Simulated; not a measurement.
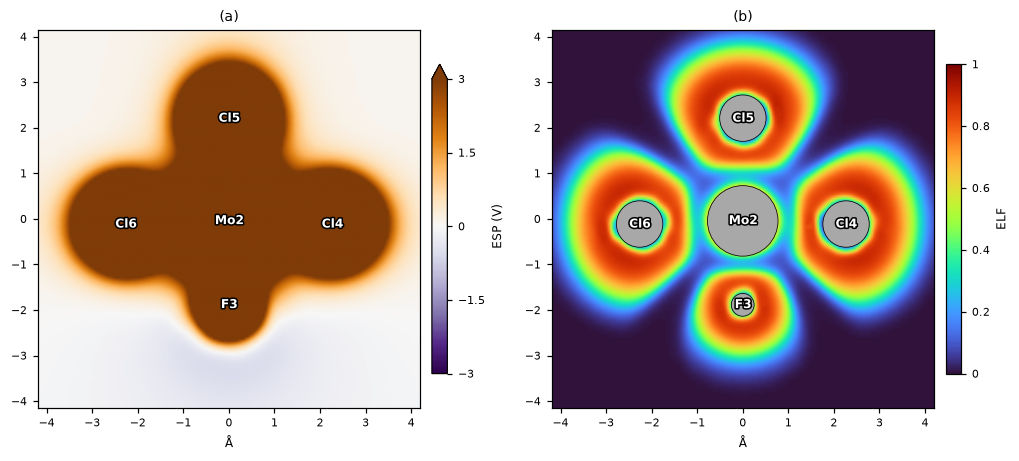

*Cl$_{4}$F$_{2}$Mo (SMILES [F][Mo]([F])([Cl])([Cl])([Cl])[Cl]). (a) molecular electrostatic potential; (b) ELF on the plane of atoms F3, Mo2 and Cl4. Grey discs cover the atomic cores in the ELF map.*

Geometry: PBE0-D4/def2-TZVP; core potentials replace the inner electrons of Mo.

Theory: RKS PBE0-D4/def2-TZVPP.

The calculation's input:

```
crystal:
  periodic: [false, false, false]
  atoms:
    - {symbol: F, position_ang: [-1.342137, -0.324655, -1.260549]}
    - {symbol: Mo, position_ang: [-0.029345, -0.010025, -0.006996]}
    - {symbol: F, position_ang: [-1.376299, 0.283988, 1.214922]}
    - {symbol: Cl, position_ang: [-0.113716, -2.211462, 0.533108]}
    - {symbol: Cl, position_ang: [1.550763, -0.387664, -1.573512]}
    - {symbol: Cl, position_ang: [-0.135000, 2.189941, -0.549343]}
    - {symbol: Cl, position_ang: [1.507032, 0.391775, 1.596571]}
basis:
  gaussian: {orbitals: def2-TZVPP}
hamiltonian: {xc: pbe0, dispersion: d4}
output: {orbitals: {seedname: orbitals}}
```

Command:

```sh
dft run in.yaml --threads 4 --pin off --events-out ev --progress --plain --max-ram 11315MiB
```

What do the fields say about this system?

The section cuts through Mo, F and Cl sites. Mo–F (1.84 Å): the ELF peaks at about 0.80 in the valence shell of F, 0.5 Å from its nucleus, and drops to about 0.25 between the two atoms. Mo–Cl (2.27 Å): the ELF peaks at about 0.85 in the valence shell of Cl, 0.9 Å from its nucleus, and is about 0.40 at the midpoint. Outside the dense part of the molecule the potential is most negative (−0.5 V) near F3.

Cost: the PBE0-D4/def2-TZVPP single point behind this (7 atoms in its input) took 5 s on 4 threads of Intel Xeon 6975P-C. The host was shared with other jobs. The program was a development build.
